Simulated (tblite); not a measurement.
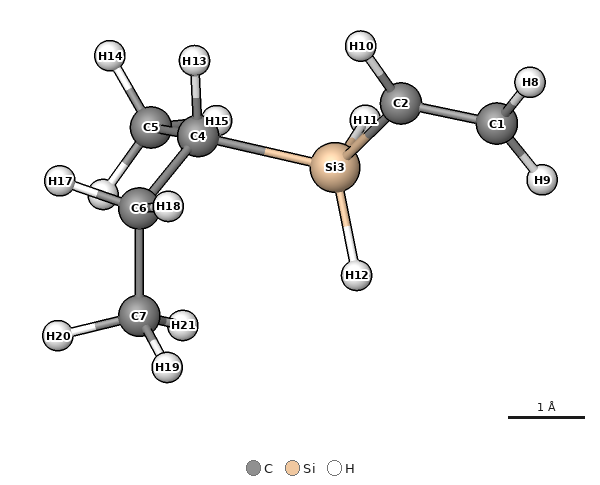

Figure 1. The input geometry (ball-and-stick view, seen at a tilt; atoms are numbered from 1 in the order of the input).

# Geometry relaxation, with input and output: C₆H₁₄Si

C₆H₁₄Si, computed with GFN2-xTB geometry optimisation, gas phase (tblite 0.8.0).

**The input**
```
{"job": {"kind": "relax", "xc": "GFN2-xTB", "basis": "xTB"}, "charge": 0, "multiplicity": 1}
C      3.298100    -1.329700    -0.269700
C      2.296600    -0.653500     0.302900
Si     0.977400     0.187900    -0.650900
C     -0.362000     0.637600     0.562700
C     -0.996900     1.953200     0.144300
C     -1.405500    -0.443600     0.767900
C     -2.154600    -0.811000    -0.476100
H      4.033100    -1.789200     0.362200
H      3.391500    -1.426700    -1.348500
H      2.272500    -0.610300     1.395000
H      1.487200     1.498900    -1.142700
H      0.521200    -0.623900    -1.768000
H      0.142600     0.761900     1.559800
H     -1.004200     2.602100     1.023600
H     -0.283500     2.414400    -0.601900
H     -2.001800     1.780400    -0.291800
H     -2.130500    -0.055300     1.515700
H     -0.946800    -1.360900     1.203600
H     -2.085800    -1.893800    -0.668700
H     -3.234900    -0.573700    -0.272200
H     -1.822700    -0.247900    -1.347800
```

The first line tells a small driver script what to run in tblite; the rest is the geometry in Å.

Machine: 1 CPU thread, shared host.

Command:
```bash
OMP_NUM_THREADS=1 python <driver script> task.json out
```

**Log**
```
step      E/eV     max force
  0    -588.91394    1.705
  1    -589.06521    1.157
  2    -589.11934    0.662
  3    -589.16946    0.525
  4    -589.21399    0.422
  5    -589.22918    0.394
  6    -589.25365    0.416
  7    -589.26661    0.302
  8    -589.27704    0.206
  9    -589.28395    0.184
 10    -589.29117    0.202
 11    -589.29814    0.229
 12    -589.30429    0.187
 13    -589.30859    0.172
 14    -589.31214    0.146
 15    -589.31575    0.168
 16    -589.31886    0.136
 17    -589.32101    0.101
 18    -589.32248    0.080
 19    -589.32381    0.096
 20    -589.32529    0.106
 21    -589.32692    0.084
 22    -589.32868    0.105
 23    -589.33059    0.108
 24    -589.33259    0.115
 25    -589.33453    0.109
 26    -589.33642    0.116
 27    -589.33863    0.107
 28    -589.34162    0.129
 29    -589.34548    0.151
 30    -589.35000    0.165
 31    -589.35525    0.183
 32    -589.36159    0.198
 33    -589.36853    0.213
 34    -589.37570    0.210
 35    -589.37026    0.612
 36    -589.38537    0.212
 37    -589.38943    0.131
 38    -589.39559    0.180
 39    -589.39852    0.131
 40    -589.40268    0.106
 41    -589.40556    0.091
 42    -589.40778    0.106
 43    -589.40850    0.139
 44    -589.41063    0.107
 45    -589.41216    0.095
 46    -589.41378    0.074
 47    -589.41475    0.070
 48    -589.41578    0.074
 49    -589.41670    0.074
 50    -589.41781    0.069
 51    -589.41867    0.057
 52    -589.41964    0.064
 53    -589.42055    0.067
 54    -589.42142    0.071
 55    -589.42211    0.066
 56    -589.42259    0.071
 57    -589.42297    0.070
 58    -589.42340    0.065
 59    -589.42394    0.072
 60    -589.42449    0.051
 61    -589.42494    0.048
 62    -589.42540    0.061
 63    -589.42600    0.069
 64    -589.42675    0.068
 65    -589.42752    0.068
 66    -589.42828    0.069
 67    -589.42895    0.069
 68    -589.42963    0.061
 69    -589.43054    0.053
 70    -589.43160    0.055
 71    -589.43280    0.080
 72    -589.43434    0.105
 73    -589.43696    0.148
 74    -589.44181    0.234
 75    -589.44764    0.266
 76    -589.41505    0.960
 77    -589.46056    0.189
 78    -589.46539    0.138
 79    -589.47442    0.352
 80    -589.47921    0.219
 81    -589.48527    0.134
 82    -589.49511    0.209
 83    -589.49878    0.115
 84    -589.50262    0.202
 85    -589.50599    0.135
 86    -589.50884    0.136
 87    -589.51164    0.117
 88    -589.51355    0.069
 89    -589.51524    0.096
 90    -589.51650    0.113
 91    -589.51775    0.084
 92    -589.51868    0.073
 93    -589.51967    0.082
 94    -589.52101    0.094
 95    -589.52276    0.107
 96    -589.52439    0.088
 97    -589.52545    0.055
 98    -589.52610    0.051
 99    -589.52661    0.046
100    -589.52712    0.049
101    -589.52755    0.045
102    -589.52788    0.038
103    -589.52815    0.038
104    -589.52845    0.037
105    -589.52885    0.052
106    -589.52940    0.048
107    -589.53006    0.055
108    -589.53069    0.058
109    -589.53130    0.059
110    -589.53200    0.060
111    -589.53273    0.070
112    -589.53341    0.055
113    -589.53399    0.054
114    -589.53452    0.059
115    -589.53509    0.065
116    -589.53570    0.067
117    -589.53631    0.051
118    -589.53688    0.045
119    -589.53741    0.047
120    -589.53790    0.062
121    -589.53839    0.058
122    -589.53879    0.046
123    -589.53916    0.038
124    -589.53946    0.037
125    -589.53982    0.039
126    -589.54017    0.041
127    -589.54048    0.035
128    -589.54071    0.029
129    -589.54090    0.039
130    -589.54110    0.041
131    -589.54130    0.048
132    -589.54150    0.037
133    -589.54170    0.035
134    -589.54187    0.032
135    -589.54207    0.040
136    -589.54235    0.043
137    -589.54267    0.037
138    -589.54299    0.035
139    -589.54332    0.038
140    -589.54372    0.056
141    -589.54420    0.056
142    -589.54482    0.060
143    -589.54554    0.049
144    -589.54610    0.055
145    -589.54680    0.054
146    -589.54756    0.059
147    -589.54846    0.064
148    -589.54923    0.070
149    -589.54982    0.067
150    -589.55051    0.070
151    -589.55120    0.057
152    -589.55180    0.064
153    -589.55251    0.053
154    -589.55338    0.060
155    -589.55425    0.066
156    -589.55512    0.084
157    -589.55593    0.077
158    -589.55695    0.066
159    -589.55801    0.068
160    -589.55861    0.048
161    -589.55926    0.054
162    -589.56004    0.058
163    -589.56065    0.045
164    -589.56086    0.061
165    -589.56112    0.037
166    -589.56124    0.035
167    -589.56144    0.023
168    -589.56155    0.026
169    -589.56168    0.025
170    -589.56177    0.023
171    -589.56186    0.022
172    -589.56198    0.023
173    -589.56215    0.024
174    -589.56234    0.030
175    -589.56255    0.033
176    -589.56278    0.033
177    -589.56306    0.033
178    -589.56335    0.040
179    -589.56363    0.037
180    -589.56389    0.041
181    -589.56416    0.042
182    -589.56445    0.036
183    -589.56475    0.041
184    -589.56502    0.043
185    -589.56529    0.038
186    -589.56557    0.042
187    -589.56587    0.037
188    -589.56621    0.038
189    -589.56657    0.043
190    -589.56701    0.043
191    -589.56750    0.046
192    -589.56787    0.039
193    -589.56808    0.030
194    -589.56822    0.035
195    -589.56834    0.034
196    -589.56844    0.023
197    -589.56851    0.025
198    -589.56856    0.022
199    -589.56862    0.018
200    -589.56870    0.019
201    -589.56877    0.017
202    -589.56883    0.015
203    -589.56890    0.015
204    -589.56898    0.016
205    -589.56906    0.017
206    -589.56914    0.016
207    -589.56920    0.013
208    -589.56923    0.012
209    -589.56926    0.010
210    -589.56929    0.010
```

**Trajectory as extended XYZ (Å, eV, eV/Å), 5 of the 211 frames kept, from step=0 to step=210**
```
21
Properties=species:S:1:pos:R:3:forces:R:3 step=0 energy=-588.91394
C     3.2981   -1.3297   -0.2697   -0.6250   0.4190   0.3550
C     2.2966   -0.6535    0.3029    1.2510  -0.9330   0.1970
Si    0.9774    0.1879   -0.6509    0.1940   0.4730  -0.9220
C    -0.3620    0.6376    0.5627    0.1570  -0.2420   1.0390
C    -0.9969    1.9532    0.1443    0.6310   0.4960  -0.4190
C    -1.4055   -0.4436    0.7679    0.1430  -0.2060   1.3870
C    -2.1546   -0.8110   -0.4761   -1.6400  -0.3790  -0.2720
H     4.0331   -1.7892    0.3622    0.3450  -0.2260  -0.1760
H     3.3915   -1.4267   -1.3485    0.0030   0.0140   0.4330
H     2.2725   -0.6103    1.3950    0.0490  -0.0150  -0.3100
H     1.4872    1.4989   -1.1427    0.1050  -0.3340  -0.0890
H     0.5212   -0.6239   -1.7680    0.0030  -0.0820  -0.2030
H     0.1426    0.7619    1.5598   -0.3760   0.1040  -0.6220
H    -1.0042    2.6021    1.0236   -0.5550   0.1230  -0.3730
H    -0.2835    2.4144   -0.6019   -1.3840  -0.0280   0.6610
H    -2.0018    1.7804   -0.2918    0.7890   0.4810   0.3250
H    -2.1305   -0.0553    1.5157    0.3750  -0.2970  -0.1470
H    -0.9468   -1.3609    1.2036   -0.1060   0.6270  -0.1410
H    -2.0858   -1.8938   -0.6687   -0.0410   0.5300  -0.1480
H    -3.2349   -0.5737   -0.2722    0.8100  -0.3280  -0.6800
H    -1.8227   -0.2479   -1.3478   -0.1280  -0.1960   0.1060
21
Properties=species:S:1:pos:R:3:forces:R:3 step=52 energy=-589.41964
C     3.2848   -1.4392   -0.2587   -0.0030   0.0010   0.0060
C     2.2903   -0.7496    0.2759    0.0030   0.0090  -0.0030
Si    1.0243    0.2342   -0.7168   -0.0240   0.0030   0.0260
C    -0.3360    0.7469    0.5306   -0.0190  -0.0100   0.0250
C    -1.0839    2.0124    0.1190    0.0100  -0.0390   0.0150
C    -1.2992   -0.4090    0.8301   -0.0310  -0.0050  -0.0340
C    -2.1660   -0.8149   -0.3666   -0.0420  -0.0290  -0.0160
H     4.0013   -1.9878    0.3348    0.0020  -0.0130  -0.0150
H     3.4254   -1.4839   -1.3268    0.0130   0.0000   0.0140
H     2.1953   -0.7443    1.3565    0.0310  -0.0030  -0.0050
H     1.6303    1.4298   -1.3210    0.0130   0.0070   0.0380
H     0.5096   -0.6102   -1.8016   -0.0040   0.0200  -0.0200
H     0.1610    0.9724    1.4826    0.0450   0.0390  -0.0040
H    -1.8537    2.2592    0.8489   -0.0030   0.0090   0.0330
H    -0.3967    2.8519    0.0489    0.0150   0.0150   0.0060
H    -1.5657    1.8973   -0.8468   -0.0180  -0.0240  -0.0560
H    -1.9520   -0.1244    1.6614    0.0480   0.0180   0.0000
H    -0.7114   -1.2676    1.1663   -0.0190   0.0290  -0.0070
H    -2.0778   -1.8773   -0.5749    0.0190  -0.0340  -0.0030
H    -3.2155   -0.6048   -0.1806   -0.0330   0.0430   0.0000
H    -1.8733   -0.2741   -1.2618   -0.0050  -0.0370   0.0000
21
Properties=species:S:1:pos:R:3:forces:R:3 step=105 energy=-589.52885
C     3.2021   -1.5009   -0.3558    0.0050  -0.0240  -0.0010
C     2.2904   -0.7725    0.2678    0.0050  -0.0020   0.0030
Si    1.1175    0.4140   -0.6076   -0.0220  -0.0190   0.0130
C    -0.3585    0.7832    0.5513   -0.0050   0.0100   0.0010
C    -1.1800    1.9554    0.0201    0.0110  -0.0190   0.0080
C    -1.2330   -0.4448    0.8490    0.0180   0.0140   0.0120
C    -2.1413   -0.8679   -0.2982   -0.0170   0.0270  -0.0180
H     3.8900   -2.1520    0.1636   -0.0150  -0.0060  -0.0010
H     3.3004   -1.4798   -1.4296    0.0000   0.0040   0.0190
H     2.2391   -0.8356    1.3495    0.0020  -0.0050  -0.0160
H     1.8344    1.6689   -0.8783   -0.0100   0.0300  -0.0020
H     0.6779   -0.1516   -1.8886    0.0040  -0.0010  -0.0150
H     0.0601    1.0964    1.5172    0.0160   0.0020  -0.0250
H    -2.0377    2.1549    0.6610   -0.0070   0.0100   0.0230
H    -0.5699    2.8552   -0.0275   -0.0090  -0.0150   0.0320
H    -1.5412    1.7498   -0.9833   -0.0300   0.0070  -0.0280
H    -1.8573   -0.2378    1.7253    0.0070   0.0150  -0.0300
H    -0.5815   -1.2837    1.1067    0.0160  -0.0030   0.0330
H    -2.6438   -1.8012   -0.0504    0.0150  -0.0010  -0.0040
H    -2.9062   -0.1159   -0.4808    0.0310  -0.0270  -0.0320
H    -1.5703   -1.0170   -1.2120   -0.0130   0.0040   0.0290
21
Properties=species:S:1:pos:R:3:forces:R:3 step=158 energy=-589.55695
C     2.9240   -1.6418   -0.5088   -0.0440   0.0340   0.0100
C     2.1662   -0.8127    0.1920    0.0120   0.0390   0.0110
Si    1.1029    0.5614   -0.5447    0.0110  -0.0310   0.0210
C    -0.3933    0.8918    0.6056    0.0150  -0.0070  -0.0240
C    -1.2510    2.0267    0.0466    0.0400   0.0030  -0.0210
C    -1.2362   -0.3507    0.9192    0.0210   0.0040  -0.0040
C    -1.7672   -1.0761   -0.3104   -0.0140   0.0150  -0.0170
H     3.5371   -2.4082   -0.0552   -0.0240   0.0440  -0.0060
H     2.9625   -1.5887   -1.5854   -0.0140  -0.0290   0.0140
H     2.1786   -0.8979    1.2739   -0.0050  -0.0470  -0.0280
H     1.9008    1.7992   -0.5983   -0.0150  -0.0180  -0.0160
H     0.6758    0.2095   -1.9074    0.0380   0.0390   0.0380
H     0.0110    1.2384    1.5667   -0.0340   0.0090  -0.0310
H    -2.0999    2.2405    0.6959    0.0200  -0.0240   0.0270
H    -0.6592    2.9356   -0.0499   -0.0180  -0.0270   0.0140
H    -1.6349    1.7784   -0.9397   -0.0040  -0.0090  -0.0040
H    -2.0840   -0.0535    1.5450    0.0050   0.0120   0.0080
H    -0.6330   -1.0513    1.5037    0.0070   0.0150  -0.0200
H    -2.4064   -1.9042   -0.0098    0.0100  -0.0060   0.0000
H    -2.3549   -0.4061   -0.9335    0.0060  -0.0100   0.0110
H    -0.9480   -1.4734   -0.9059   -0.0130  -0.0070   0.0170
21
Properties=species:S:1:pos:R:3:forces:R:3 step=210 energy=-589.56929
C     2.6716   -1.7330   -0.5678   -0.0040   0.0000   0.0020
C     2.1093   -0.8141    0.2006    0.0060   0.0020  -0.0060
Si    1.1800    0.6931   -0.4411    0.0080   0.0020  -0.0030
C    -0.3968    0.9591    0.6097   -0.0040  -0.0020   0.0000
C    -1.3092    1.9978   -0.0380   -0.0050   0.0030  -0.0010
C    -1.1532   -0.3334    0.9356   -0.0070  -0.0060  -0.0030
C    -1.6118   -1.1183   -0.2866    0.0030  -0.0030  -0.0020
H     3.2055   -2.5837   -0.1706   -0.0010   0.0010   0.0040
H     2.6222   -1.6741   -1.6432   -0.0050  -0.0050   0.0000
H     2.1969   -0.9273    1.2754    0.0060   0.0040   0.0000
H     2.0285    1.8876   -0.2957   -0.0020  -0.0030  -0.0020
H     0.8564    0.5188   -1.8625    0.0010  -0.0010   0.0000
H    -0.0768    1.3766    1.5728    0.0000  -0.0020   0.0040
H    -2.1977    2.1678    0.5702    0.0040   0.0000   0.0010
H    -0.7851    2.9447   -0.1485   -0.0020   0.0010   0.0040
H    -1.6292    1.6784   -1.0264   -0.0010  -0.0010  -0.0020
H    -2.0285   -0.0870    1.5453   -0.0040   0.0000   0.0060
H    -0.5067   -0.9756    1.5394   -0.0010  -0.0010  -0.0030
H    -2.1378   -2.0194    0.0239    0.0020   0.0040  -0.0020
H    -2.2879   -0.5277   -0.8992    0.0050   0.0020  -0.0010
H    -0.7585   -1.4132   -0.8938   -0.0010   0.0020   0.0040
```

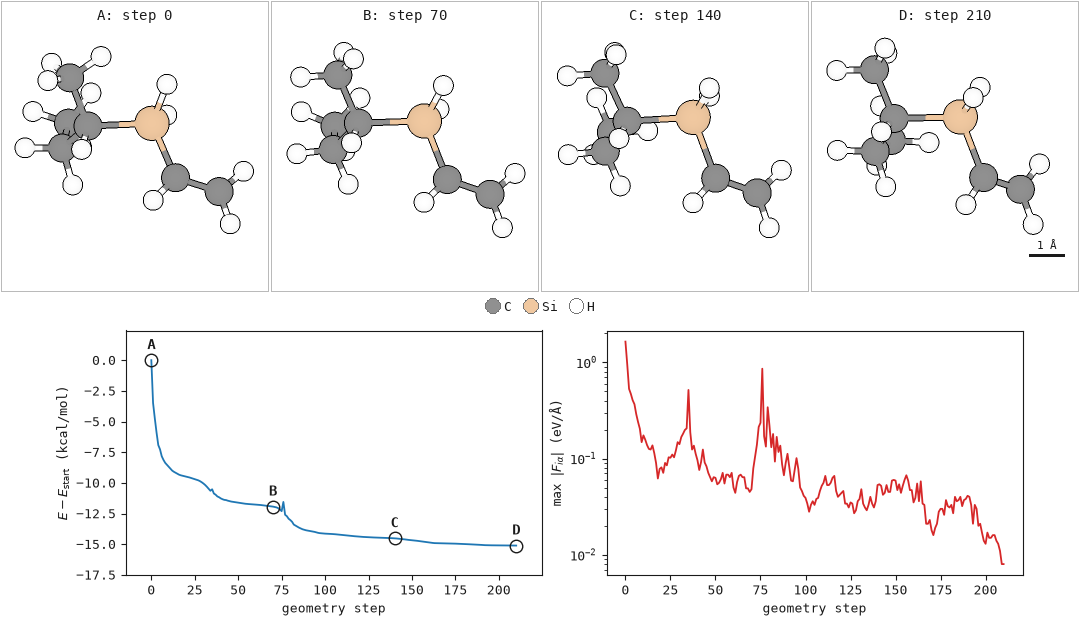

Figure 2. Frames of the relaxation (ball-and-stick view, seen at a tilt) above the curves, on which the letters mark them (steps are counted from 0).

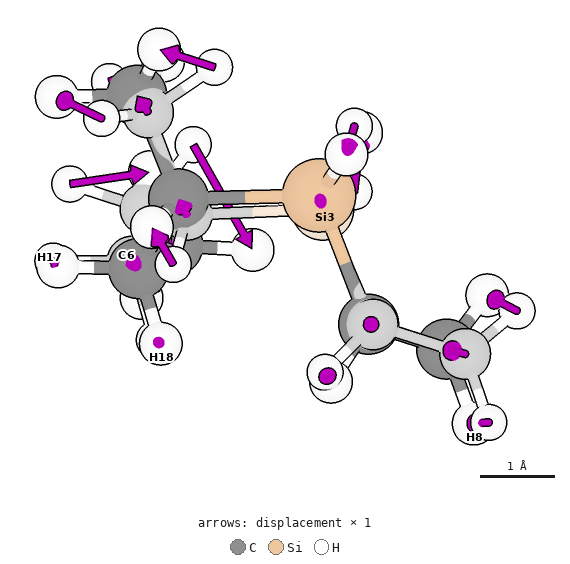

Figure 3. Start (faint) and end (solid) with the displacements as pink arrows, at true length (ball-and-stick view, seen at a tilt). The two geometries are laid on each other by the best rigid fit. The energy falls by 15.1 kcal/mol in 210 geometry steps. Largest force component: 1.6 eV/Å at the start, 0.008 eV/Å at the end. The atom that moves furthest after the best rigid fit is H21 (1.64 Å). By element the largest moves are H 1.64 Å, C 0.81 Å, Si 0.57 Å. Distances before and after: Si3–C4 1.863 → 1.913 Å, C2–Si3 1.832 → 1.883 Å, C5–H15 1.131 → 1.088 Å, C7–H20 1.125 → 1.087 Å. Among the angles that change: H14–C5–H16 113.8° → 108.3°, C6–C7–H20 106.1° → 111.1°, C4–C5–H15 105.7° → 110.3°. (Atoms are counted from 1 in the order of the input.)

**Summary**

| quantity | value |
| --- | --- |
| outcome | converged |
| total energy | −589.5693 eV |
| wall time | 1.6 s |
| peak memory | 0.18 GiB |

Hardware: one thread of Arm Neoverse V1. The machine was shared with other jobs.
